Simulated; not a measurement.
## BH2F3: geometry relaxation

System: BH2F3.
Method: RKS BHLYP-D4/def2-SVP.

It belongs to a series of runs on one base structure; here: end point A relaxed.

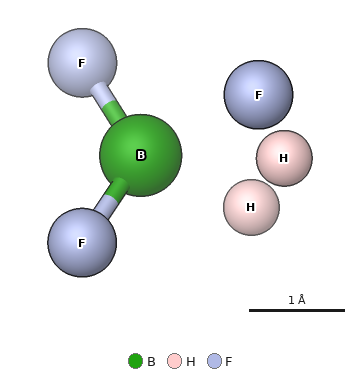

**Figure 1.** The structure as given in the input (ball-and-stick view, seen at a tilt).

### Input file
```yaml
crystal:
  periodic: [false, false, false]
  atoms:
    - { symbol: B, position_ang: [-0.3325, -0.2108, -0.2161] }
    - { symbol: H, position_ang: [0.6262, 0.915, -0.54] }
    - { symbol: F, position_ang: [-0.0433, -1.3142, -0.844] }
    - { symbol: F, position_ang: [-1.5508, 0.2031, -0.0179] }
    - { symbol: H, position_ang: [0.8055, 0.5918, 0.3723] }
    - { symbol: F, position_ang: [0.495, -0.1849, 1.2458] }
basis:
  gaussian: { orbitals: def2-SVP }
hamiltonian:
  xc: bhlyp
  dispersion: d4
relax:
  f_tol: 0.03
  max_steps: 50
```

Machine: 1 CPU thread, shared host.

Launch command:
```bash
dft run input.yaml --threads 1 --pin off --max-ram 2048MiB --backend cpu --events-out ev --progress --plain --runs-dir out
```

### Log
```
Error: YAML parse error: error: line 13 column 7: hamiltonian.xc: unknown variant `bhlyp`, expected one of `lda`, `lda-pw`, `pw92`, `pbe`, `pbesol`, `rpbe`, `revpbe`, `blyp`, `pbe0`, `revpbe0`, `b3lyp`, `b3lyp5`, `hse06`, `wpbeh`, `hiss`, `lc_wpbe`, `cam_b3lyp`, `hf`, `r2scan`, `r2scanh`, `r2scan0`, `r2scan50`
  --> <input>:13:7
   |
11 |   gaussian: { orbitals: def2-SVP }
12 | hamiltonian:
13 |   xc: bhlyp
   |       ^ hamiltonian.xc: unknown variant `bhlyp`, expected one of `lda`, `lda-pw`, `pw92`, `pbe`, `pbesol`, `rpbe`, `revpbe`, `blyp`, `pbe0`, `revpbe0`, `b3lyp`, `b3lyp5`, `hse06`, `wpbeh`, `hiss`, `lc_wpbe`, `cam_b3lyp`, `hf`, `r2scan`, `r2scanh`, `r2scan0`, `r2scan50`
14 |   dispersion: d4
15 | relax:
   |
```

### What the run reported

| quantity | value |
| --- | --- |
| outcome | refused by the program |

### Diagnosis

The program refused the input: “YAML parse error: error: line 13 column 7: hamiltonian.xc: unknown variant `bhlyp`, expected one of `lda`, `lda-pw`, `pw92`, `pbe`, `pbesol`, `rpbe`, `revpbe`, `blyp`, `pbe0`, `revpbe0`, `b3lyp`, `b3lyp5`, `hse06`, `wpbeh`, `hiss`, `lc_wpbe`, `cam_b3lyp`, `hf`, `r2scan`, `r2scanh`, `r2scan0`, `r2scan50` --> …”

Timing: the BHLYP-D4/def2-SVP relaxation behind this (6 atoms in its input) lasted 0.01 s of wall time on one thread (processor not recorded). The program was a development build.
